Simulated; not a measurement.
# BH₃ (singlet): trial inputs and their diagnosis at distance B1–H2 = 1.335 Å

2 inputs are run for BH₃ (singlet) as typed; the log has to tell whether the result can be used and what must change.

Method: the settings change from run to run; program: unnamed code, Gaussian basis.

## 1. The system

The geometry derives from a PBE0/def2-TZVP stationary point (not a proven minimum). One bond is set to the value named and the two fragments are kept rigid.

4 atoms, charge 0, spin multiplicity 1.

Atoms are counted from 1 here; the program's logs count them from 0.

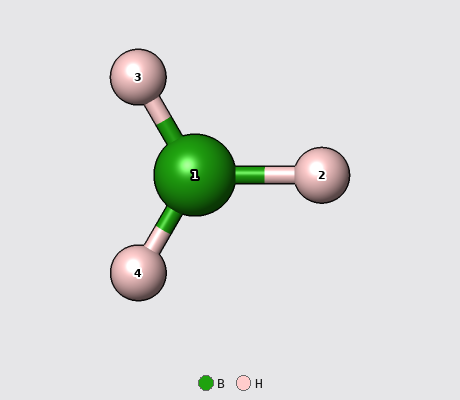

The geometry (boron green, hydrogen pink); atoms are numbered from 1 in the order of the file.

As a file:

```xyz
4

B    -0.0103   -0.0001    0.0000
H     1.3246    0.0162   -0.0003
H    -0.6196    1.0261   -0.0028
H    -0.5944   -1.0409    0.0031
```

## 2. Attempt 1

in.yaml reads:

```yaml
crystal:
  periodic: [false, false, false]
  atoms:
    - {symbol: B, position_ang: [-0.010311, -0.000126, 0.000002]}
    - {symbol: H, position_ang: [1.324590, 0.016158, -0.000286]}
    - {symbol: H, position_ang: [-0.619606, 1.026086, -0.002835]}
    - {symbol: H, position_ang: [-0.594391, -1.040895, 0.003097]}
basis:
  gaussian: {orbitals: STO-3G}
magnetization: {spin_polarized: false, initial_magnetization: 1}
correlation: {method: ccsd_t, electrons: valence}
```

Command:

```bash
> dft run in.yaml --threads 1 --pin off --events-out ev --progress --plain --max-ram 2393MiB
```

What it wrote:

```text
Error: a molecule whose nuclei and cores have a total charge of 8 cannot have a net charge of 0 together with 1 unpaired electrons
```

It took 0.03 s on 1 thread of Intel Xeon 6975P-C, shared host.

What is wrong: The run was refused. The number of unpaired electrons doesn't fit the electron count. Fix: make charge and initial_magnetization agree.

## 3. Attempt 2

in.yaml reads:

```yaml
crystal:
  periodic: [false, false, false]
  atoms:
    - {symbol: B, position_ang: [-0.010311, -0.000126, 0.000002]}
    - {symbol: H, position_ang: [1.324590, 0.016158, -0.000286]}
    - {symbol: H, position_ang: [-0.619606, 1.026086, -0.002835]}
    - {symbol: H, position_ang: [-0.594391, -1.040895, 0.003097]}
basis:
  gaussian: {orbitals: cc-pVTZ-DK}
correlation: {active_space: {window: {electrons: 2, orbitals: 2}, places: [1, 2]}}
accuracy: high
scf: {lower_state_search: off}
```

Same command.

What it wrote:

```text
Error: invalid value for `correlation.active_space`: name one of window, places and ras
```

It took 0.03 s on 1 thread of Intel Xeon 6975P-C, shared host.

What is wrong: The run was refused. The active space is defined twice. Cure: keep one definition.

## 4. How the runs ended

```csv
attempt,level,ended,cause,time
1,CCSD(T) on ROHF/STO-3G,refused,the number of unpaired electrons doesn't fit the electron count,0.03 s
2,"CASSCF(2,2)/cc-pVTZ-DK",refused,the active space is defined twice,0.03 s
```

2 refused.
